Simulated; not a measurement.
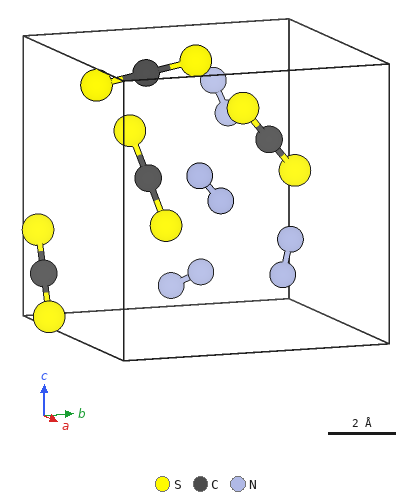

Starting frame of a dynamics run of a periodic cell with 4 CS2 + 4 N2 at 1.095 g/cm³. A ball-and-stick model of the simulation cell, seen slightly off an axis.

These are results of DFT PBE, scalar-relativistic, plane waves, PAW, not measurements.

The input:
```yaml
crystal:
  lattice:
    - [8.581681, 0.0, 0.0]
    - [0.0, 8.581681, 0.0]
    - [0.0, 0.0, 8.581681]
  atoms:
    - { symbol: S, position: [0.06066081, 1.03258225, 0.3150522] }
    - { symbol: C, position: [0.1801418, 1.00889995, 0.179826] }
    - { symbol: S, position: [0.30058489, 0.98378214, 0.04559924] }
    - { symbol: S, position: [0.73861684, -0.00331013, 0.94287424] }
    - { symbol: C, position: [0.76893129, 0.17191089, 0.98118509] }
    - { symbol: S, position: [0.7994078, 0.34738575, 1.01888773] }
    - { symbol: S, position: [0.53323684, 0.62568183, 0.78991986] }
    - { symbol: C, position: [0.47892937, 0.74434958, 0.66200022] }
    - { symbol: S, position: [0.42320519, 0.86271591, 0.53505685] }
    - { symbol: S, position: [0.40449708, 0.24829396, 0.71135051] }
    - { symbol: C, position: [0.48760628, 0.28589906, 0.55311315] }
    - { symbol: S, position: [0.57057583, 0.32188468, 0.3944643] }
    - { symbol: "N", position: [0.02139741, 0.70725635, 0.80173472] }
    - { symbol: "N", position: [0.03477704, 0.75740793, 0.68409533] }
    - { symbol: "N", position: [0.79387845, 0.70584491, 0.35825377] }
    - { symbol: "N", position: [0.78846602, 0.67872186, 0.23232649] }
    - { symbol: "N", position: [0.29223273, 0.55803658, 0.16968478] }
    - { symbol: "N", position: [0.20784283, 0.47810094, 0.11239095] }
    - { symbol: "N", position: [-0.02746457, 0.37605131, 0.54431792] }
    - { symbol: "N", position: [-0.01491761, 0.29190595, 0.64112086] }
basis:
  ecutwfc: 420.0
kpoints:
  mp_grid: { grid: [1, 1, 1] }
hamiltonian:
  xc: pbe
scf:
  occupations: { method: fermi_dirac, width: 0.05 }
  lower_state_search: "off"
md:
  timestep: 1
  n_steps: 190
  ensemble: nvt_langevin
  temperature: 350.0
  initial_velocities: maxwell_boltzmann
  seed: 51383
  friction: 0.02
```

Run as
```bash
dft run input.yaml --threads 1 --pin off --max-ram 3072MiB --backend cpu --events-out ev --progress --plain --runs-dir out
```

**Predict how the run goes.**

Over the second half the temperature averages 316 K (spread ±50 K). The potential energy still changes at the end, so equilibrium isn't shown. The potential energy in the second half lies on average 19.7 meV per atom above the first frame. In the second half of the run the atoms are, in the root-mean-square, this far from where they began (common drift taken out): N 0.47 Å, S 0.37 Å, C 0.31 Å. The heavy atoms stay within a fraction of a molecule's size of their starting places; so short a run doesn't tell a liquid from a solid.

Along the run (each row but the first and the last is the mean over the interval that it begins):

| time (fs) | potential energy (meV/atom) | T (K) |
| --- | --- | --- |
| 0.0 | 0.0 | 332 |
| 23.0 | 7.2 | 238 |
| 46.0 | 11.2 | 265 |
| 69.0 | 13.7 | 304 |
| 92.0 | 13.6 | 299 |
| 115.0 | 15.4 | 290 |
| 138.0 | 20.7 | 305 |
| 161.0 | 23.3 | 368 |
| 184.0 | 24.1 | 394 |

The paths of the atoms:

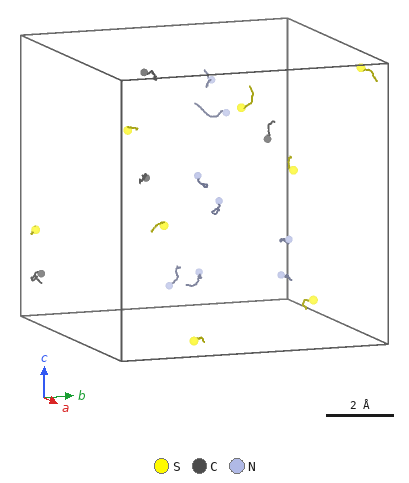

Cost: a run of the PBE dynamics calculation behind this (20 atoms in its input) took 10 min of wall time on one thread of Arm Neoverse V1. The host was shared, so the time is rough. The program was a development build.
